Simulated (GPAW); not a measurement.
**Run report: CH4AlF, molecular dynamics**

The run: molecular dynamics of CH4AlF, SMILES [CH3][AlH][F]. Method and program: WC/dzp, RKS, scalar-relativistic datasets (GPAW 26.7.0).

The geometry comes from this level: GFN2-xTB.

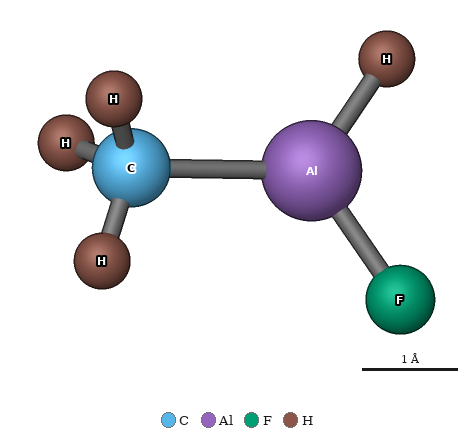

**Figure 1.** The structure as given in the input (ball-and-stick view, seen at a tilt). Sticks mark near contacts.

## Input file (CH4AlF_md.py)
```python
import numpy as np
from ase import Atoms, units
from ase.md.nvtberendsen import NVTBerendsen
from ase.md.velocitydistribution import MaxwellBoltzmannDistribution, Stationary, ZeroRotation
from ase.units import Bohr
from gpaw import GPAW, setup_paths
from gpaw.atom.configurations import parameters
from gpaw.atom.generator import Generator

positions_bohr = np.array(
              [[ -1.324396,   1.063103,  -0.458202],
               [  1.549027,  -1.170855,   0.437377],
               [  1.494206,  -3.072449,   2.910518],
               [ -0.801093,   3.062131,  -0.481540],
               [ -2.873083,   0.852285,   0.901758],
               [ -2.099448,   0.654733,  -2.329409],
               [  4.054804,  -1.388930,  -0.980503]])
atoms = Atoms('CAlFHHHH', positions=positions_bohr * Bohr)
atoms.center(vacuum=5.0)

for symbol in ['Al', 'C', 'F', 'H']:
    Generator(symbol, xcname='WC', scalarrel=True, nofiles=True, txt=None).run(**parameters[symbol])
setup_paths.insert(0, '.')

dft = GPAW(mode='lcao',
           symmetry='off',
           maxiter=150,
           h=0.22,
           xc='WC',
           basis='dzp',
           txt='CH4AlF.txt')
atoms.calc = dft

rng = np.random.default_rng(739)
MaxwellBoltzmannDistribution(atoms, temperature_K=800, rng=rng)
Stationary(atoms)
ZeroRotation(atoms)
dyn = NVTBerendsen(atoms, timestep=0.5 * units.fs, temperature_K=800, taut=50 * units.fs, trajectory='md.traj', logfile='-')
dyn.run(20)
```

Run on 1 thread of Arm Neoverse V2, 24 GiB of memory available, shared host.

Command:
```bash
python3 CH4AlF_md.py
```

## Output
```
DeprecationWarning: Use thermalize_momenta
Time[ps]      Etot[eV]     Epot[eV]     Ekin[eV]    T[K]
0.0000         -30.3894     -31.1506       0.7612   841.2
0.0005         -30.3898     -31.1827       0.7929   876.4
0.0010         -30.3890     -31.1745       0.7856   868.2
0.0015         -30.3883     -31.1307       0.7423   820.4
0.0020         -30.3869     -31.0596       0.6728   743.6
0.0025         -30.3843     -30.9718       0.5874   649.2
0.0030         -30.3817     -30.8793       0.4976   549.9
0.0035         -30.3788     -30.7918       0.4130   456.5
0.0040         -30.3747     -30.7163       0.3416   377.5
0.0045         -30.3701     -30.6589       0.2888   319.2
0.0050         -30.3651     -30.6230       0.2579   285.0
0.0055         -30.3604     -30.6092       0.2489   275.0
0.0060         -30.3560     -30.6139       0.2579   285.1
0.0065         -30.3519     -30.6301       0.2782   307.4
0.0070         -30.3480     -30.6501       0.3022   334.0
0.0075         -30.3441     -30.6695       0.3254   359.7
0.0080         -30.3402     -30.6876       0.3474   383.9
0.0085         -30.3364     -30.7081       0.3717   410.8
0.0090         -30.3328     -30.7377       0.4049   447.5
0.0095         -30.3298     -30.7834       0.4536   501.3
0.0100         -30.3281     -30.8473       0.5192   573.8
```

## Trajectory as extended XYZ (Å, eV, eV/Å), 21 frames, from step=0 to step=20
```
7
Properties=species:S:1:pos:R:3:forces:R:3 step=0 time_fs=0.0 energy=-31.15062 temperature=841.2
C     5.8195    7.1884    5.9902    0.6839  -0.7708   0.5686
Al    7.3401    6.0063    6.4641   -0.8867   1.0016  -0.6610
F     7.3111    5.0000    7.7729   -0.0757  -0.8189   0.8641
H     6.0964    8.2463    5.9779    0.3460   0.5860   0.0594
H     5.0000    7.0769    6.7099   -0.4460  -0.0478   0.3906
H     5.4094    6.9723    5.0000   -0.1901  -0.2275  -0.6696
H     8.6661    5.8909    5.7138    0.7394   0.0548  -0.5256
7
Properties=species:S:1:pos:R:3:forces:R:3 step=1 time_fs=0.5 energy=-31.18274 temperature=876.4
C     5.8196    7.1844    5.9941    0.4434  -0.3712  -0.0476
Al    7.3413    6.0068    6.4645   -0.4735   0.9247  -0.9081
F     7.3096    5.0000    7.7725   -0.0610  -0.8112   0.8555
H     6.1005    8.2541    5.9649    0.2705   0.1960   0.0753
H     4.9827    7.0975    6.6975   -0.3768  -0.0567   0.4532
H     5.3842    6.9817    4.9921    0.1337  -0.1638  -0.1909
H     8.6992    5.8878    5.6971    0.2595   0.1001  -0.2507
7
Properties=species:S:1:pos:R:3:forces:R:3 step=2 time_fs=1.0 energy=-31.17453 temperature=868.2
C     5.8198    7.1803    5.9980    0.1390   0.0334  -0.5847
Al    7.3424    6.0074    6.4647   -0.1110   0.8470  -1.1147
F     7.3080    4.9999    7.7724   -0.0460  -0.7989   0.8381
H     6.1052    8.2624    5.9522    0.1935  -0.1865   0.0912
H     4.9644    7.1181    6.6861   -0.2388  -0.1083   0.4730
H     5.3592    6.9906    4.9838    0.4473  -0.1230   0.2513
H     8.7329    5.8850    5.6797   -0.1901   0.1584  -0.0047
7
Properties=species:S:1:pos:R:3:forces:R:3 step=3 time_fs=1.5 energy=-31.13066 temperature=820.4
C     5.8201    7.1763    6.0018   -0.2064   0.4087  -1.0085
Al    7.3436    6.0080    6.4649    0.1949   0.7701  -1.2784
F     7.3065    4.9996    7.7723   -0.0294  -0.7831   0.8145
H     6.1102    8.2704    5.9397    0.1200  -0.5341   0.1317
H     4.9456    7.1385    6.6760   -0.0391  -0.1641   0.4576
H     5.3353    6.9994    4.9761    0.6912  -0.1236   0.6387
H     8.7661    5.8827    5.6624   -0.5030   0.2067   0.2144
7
Properties=species:S:1:pos:R:3:forces:R:3 step=4 time_fs=2.0 energy=-31.05964 temperature=743.6
C     5.8202    7.1723    6.0053   -0.5738   0.7497  -1.3198
Al    7.3448    6.0088    6.4649    0.4456   0.6949  -1.4007
F     7.3050    4.9993    7.7723   -0.0124  -0.7629   0.7836
H     6.1155    8.2771    5.9275    0.0505  -0.8253   0.1856
H     4.9265    7.1585    6.6669    0.1962  -0.1850   0.4123
H     5.3129    7.0079    4.9699    0.9137  -0.1568   0.9354
H     8.7979    5.8809    5.6456   -0.8241   0.2264   0.3707
7
Properties=species:S:1:pos:R:3:forces:R:3 step=5 time_fs=2.5 energy=-30.97176 temperature=649.2
C     5.8203    7.1684    6.0086   -0.9380   1.0632  -1.5273
Al    7.3460    6.0096    6.4649    0.6446   0.6221  -1.4855
F     7.3034    4.9989    7.7724    0.0029  -0.7384   0.7460
H     6.1208    8.2820    5.9158   -0.0074  -1.0542   0.2451
H     4.9078    7.1782    6.6589    0.4191  -0.1650   0.3522
H     5.2927    7.0162    4.9660    1.1252  -0.1942   1.1339
H     8.8278    5.8798    5.6297   -1.0914   0.2588   0.4781
7
Properties=species:S:1:pos:R:3:forces:R:3 step=6 time_fs=3.0 energy=-30.87926 temperature=549.9
C     5.8202    7.1648    6.0117   -1.2735   1.3542  -1.6541
Al    7.3472    6.0105    6.4647    0.7972   0.5524  -1.5377
F     7.3019    4.9984    7.7726    0.0149  -0.7114   0.7035
H     6.1260    8.2844    5.9046   -0.0469  -1.2153   0.2925
H     4.8901    7.1976    6.6517    0.6609  -0.1745   0.2967
H     5.2750    7.0240    4.9648    1.3000  -0.2523   1.2693
H     8.8550    5.8793    5.6150   -1.2733   0.2797   0.5726
7
Properties=species:S:1:pos:R:3:forces:R:3 step=7 time_fs=3.5 energy=-30.79178 temperature=456.5
C     5.8197    7.1615    6.0143   -1.5624   1.5936  -1.7061
Al    7.3486    6.0114    6.4643    0.9085   0.4862  -1.5619
F     7.3004    4.9978    7.7729    0.0234  -0.6825   0.6552
H     6.1311    8.2840    5.8942   -0.0653  -1.3180   0.3336
H     4.8738    7.2167    6.6452    0.8873  -0.2356   0.2532
H     5.2604    7.0313    4.9667    1.4164  -0.3160   1.3278
H     8.8792    5.8796    5.6016   -1.4115   0.2853   0.6932
7
Properties=species:S:1:pos:R:3:forces:R:3 step=8 time_fs=4.0 energy=-30.71631 temperature=377.5
C     5.8190    7.1584    6.0167   -1.7923   1.7607  -1.6887
Al    7.3500    6.0124    6.4638    0.9827   0.4233  -1.5617
F     7.2988    4.9972    7.7733    0.0315  -0.6493   0.6018
H     6.1360    8.2805    5.8845   -0.0691  -1.3553   0.3704
H     4.8596    7.2354    6.6393    1.1082  -0.3181   0.2243
H     5.2491    7.0380    4.9717    1.4741  -0.3805   1.2990
H     8.9000    5.8806    5.5898   -1.5301   0.3076   0.7737
7
Properties=species:S:1:pos:R:3:forces:R:3 step=9 time_fs=4.5 energy=-30.65888 temperature=319.2
C     5.8179    7.1557    6.0187   -1.9486   1.8510  -1.6156
Al    7.3515    6.0134    6.4632    1.0243   0.3640  -1.5407
F     7.2972    4.9964    7.7738    0.0405  -0.6111   0.5444
H     6.1407    8.2737    5.8757   -0.0532  -1.3315   0.4004
H     4.8478    7.2534    6.6338    1.2847  -0.4066   0.2098
H     5.2411    7.0439    4.9799    1.4781  -0.4381   1.2019
H     8.9171    5.8825    5.5798   -1.6256   0.3161   0.8305
7
Properties=species:S:1:pos:R:3:forces:R:3 step=10 time_fs=5.0 energy=-30.62300 temperature=285.0
C     5.8164    7.1534    6.0204   -2.0192   1.8628  -1.4907
Al    7.3531    6.0144    6.4624    1.0367   0.3086  -1.5024
F     7.2957    4.9956    7.7743    0.0517  -0.5686   0.4841
H     6.1452    8.2638    5.8677   -0.0199  -1.2286   0.4172
H     4.8390    7.2708    6.6289    1.3984  -0.4562   0.2105
H     5.2366    7.0488    4.9911    1.4266  -0.4979   1.0385
H     8.9305    5.8852    5.5717   -1.6993   0.3116   0.8668
7
Properties=species:S:1:pos:R:3:forces:R:3 step=11 time_fs=5.5 energy=-30.60924 temperature=275.0
C     5.8145    7.1515    6.0218   -1.9949   1.7983  -1.3067
Al    7.3548    6.0155    6.4615    1.0220   0.2567  -1.4483
F     7.2941    4.9947    7.7749    0.0655  -0.5208   0.4214
H     6.1496    8.2510    5.8607    0.0317  -1.0469   0.4106
H     4.8334    7.2872    6.6244    1.4565  -0.4643   0.2500
H     5.2354    7.0527    5.0048    1.3182  -0.5611   0.8095
H     8.9398    5.8888    5.5656   -1.7453   0.3084   0.8927
7
Properties=species:S:1:pos:R:3:forces:R:3 step=12 time_fs=6.0 energy=-30.61391 temperature=285.1
C     5.8122    7.1498    6.0230   -1.8698   1.6604  -1.0518
Al    7.3566    6.0167    6.4605    0.9823   0.2083  -1.3802
F     7.2925    4.9937    7.7756    0.0799  -0.4678   0.3575
H     6.1542    8.2356    5.8545    0.1096  -0.7781   0.3876
H     4.8312    7.3028    6.6204    1.4536  -0.4728   0.3220
H     5.2373    7.0553    5.0206    1.1613  -0.6479   0.4884
H     8.9449    5.8932    5.5616   -1.7643   0.3007   0.9056
7
Properties=species:S:1:pos:R:3:forces:R:3 step=13 time_fs=6.5 energy=-30.63006 temperature=307.4
C     5.8094    7.1485    6.0240   -1.6480   1.4549  -0.7226
Al    7.3585    6.0178    6.4593    0.9196   0.1628  -1.2988
F     7.2909    4.9927    7.7763    0.0926  -0.4117   0.2942
H     6.1589    8.2183    5.8493    0.2064  -0.4193   0.3517
H     4.8325    7.3175    6.6172    1.3894  -0.4960   0.4083
H     5.2420    7.0565    5.0377    0.9522  -0.7327   0.0766
H     8.9458    5.8984    5.5597   -1.7581   0.2879   0.9068
7
Properties=species:S:1:pos:R:3:forces:R:3 step=14 time_fs=7.0 energy=-30.65013 temperature=334.0
C     5.8063    7.1475    6.0248   -1.3336   1.1920  -0.3256
Al    7.3606    6.0190    6.4580    0.8349   0.1200  -1.2041
F     7.2893    4.9916    7.7770    0.1056  -0.3525   0.2311
H     6.1642    8.1998    5.8448    0.3095  -0.0304   0.2912
H     4.8370    7.3311    6.6149    1.2606  -0.5282   0.5079
H     5.2489    7.0560    5.0551    0.6955  -0.8241  -0.4062
H     8.9424    5.9045    5.5600   -1.7313   0.2688   0.8992
7
Properties=species:S:1:pos:R:3:forces:R:3 step=15 time_fs=7.5 energy=-30.66949 temperature=359.7
C     5.8029    7.1468    6.0256   -0.9356   0.8896   0.1148
Al    7.3627    6.0202    6.4565    0.7283   0.0796  -1.0958
F     7.2877    4.9904    7.7778    0.1171  -0.2914   0.1675
H     6.1701    8.1812    5.8410    0.4358   0.3339   0.2319
H     4.8445    7.3436    6.6139    1.0822  -0.5498   0.6253
H     5.2575    7.0535    5.0716    0.3923  -0.9100  -0.9301
H     8.9348    5.9113    5.5624   -1.6800   0.2474   0.8842
7
Properties=species:S:1:pos:R:3:forces:R:3 step=16 time_fs=8.0 energy=-30.68759 temperature=383.9
C     5.7993    7.1462    6.0264   -0.4778   0.5748   0.5504
Al    7.3648    6.0215    6.4550    0.5992   0.0411  -0.9727
F     7.2861    4.9892    7.7787    0.1291  -0.2275   0.1019
H     6.1771    8.1634    5.8377    0.5572   0.6626   0.1677
H     4.8546    7.3550    6.6143    0.8630  -0.5412   0.7600
H     5.2671    7.0489    5.0861    0.0744  -0.9894  -1.4615
H     8.9231    5.9188    5.5670   -1.6093   0.2242   0.8517
7
Properties=species:S:1:pos:R:3:forces:R:3 step=17 time_fs=8.5 energy=-30.70807 temperature=410.8
C     5.7955    7.1457    6.0273    0.0035   0.2774   0.9170
Al    7.3671    6.0227    6.4534    0.4460   0.0042  -0.8329
F     7.2845    4.9880    7.7795    0.1421  -0.1617   0.0340
H     6.1855    8.1472    5.8349    0.6630   0.9541   0.0942
H     4.8668    7.3651    6.6165    0.6047  -0.5154   0.8951
H     5.2768    7.0421    5.0971   -0.2259  -1.0533  -1.9199
H     8.9074    5.9269    5.5736   -1.4999   0.1950   0.7902
7
Properties=species:S:1:pos:R:3:forces:R:3 step=18 time_fs=9.0 energy=-30.73772 temperature=447.5
C     5.7918    7.1453    6.0284    0.4603   0.0325   1.1391
Al    7.3694    6.0240    6.4516    0.2654  -0.0313  -0.6738
F     7.2829    4.9868    7.7803    0.1558  -0.0971  -0.0353
H     6.1954    8.1332    5.8322    0.7506   1.1697   0.0255
H     4.8805    7.3742    6.6209    0.3209  -0.4706   1.0283
H     5.2860    7.0327    5.1035   -0.4543  -1.0830  -2.2235
H     8.8880    5.9357    5.5822   -1.3618   0.1713   0.7069
7
Properties=species:S:1:pos:R:3:forces:R:3 step=19 time_fs=9.5 energy=-30.78339 temperature=501.3
C     5.7881    7.1449    6.0298    0.8485  -0.1350   1.1576
Al    7.3717    6.0252    6.4499    0.0532  -0.0654  -0.4931
F     7.2813    4.9855    7.7812    0.1715  -0.0344  -0.1068
H     6.2071    8.1222    5.8296    0.7781   1.3041  -0.0163
H     4.8949    7.3824    6.6279    0.0437  -0.3984   1.1340
H     5.2941    7.0208    5.1047   -0.5748  -1.0663  -2.3104
H     8.8652    5.9450    5.5925   -1.2086   0.1588   0.6184
7
Properties=species:S:1:pos:R:3:forces:R:3 step=20 time_fs=10.0 energy=-30.84730 temperature=573.8
C     5.7845    7.1445    6.0313    1.1437  -0.2150   0.9505
Al    7.3740    6.0265    6.4480   -0.1964  -0.0975  -0.2876
F     7.2797    4.9843    7.7820    0.1877   0.0258  -0.1803
H     6.2207    8.1143    5.8270    0.7357   1.3031  -0.0568
H     4.9095    7.3896    6.6375   -0.1846  -0.3246   1.2005
H     5.3008    7.0064    5.1003   -0.5778  -0.9840  -2.1638
H     8.8394    5.9548    5.6044   -1.0261   0.1565   0.4912
```

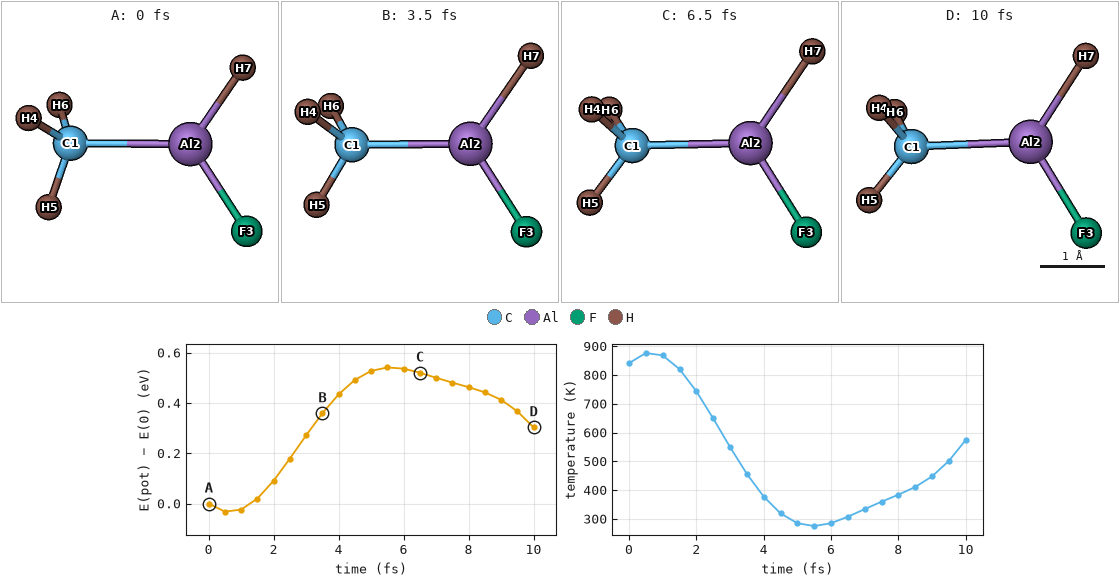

**Figure 2.** Frames of the molecular dynamics (ball-and-stick, seen at a tilt) above the curves, on which the letters mark them. The trajectory kept here has 21 frames over 10 fs. The temperature starts at 841 K, ranges from 275 to 876 K and averages 378 K over the second half. The potential energy ends 0.303 eV above its first value. After an unweighted best fit of the last frame on the first, the root-mean-square displacement is 0.17 Å.

## Summary

```csv
quantity,value
outcome,finished
mean temperature over the second half,378 K
trajectory,"21 frames kept, 10 fs"
basis functions (step not recorded),59
wall time,1.8 min
peak memory,0.57 GiB
```

Further notes kept with the run: datasets made with stock radii, not tested. On so coarse a grid the energy depends on the position of the molecule, which gives spurious forces. So short a trajectory is not equilibrated.
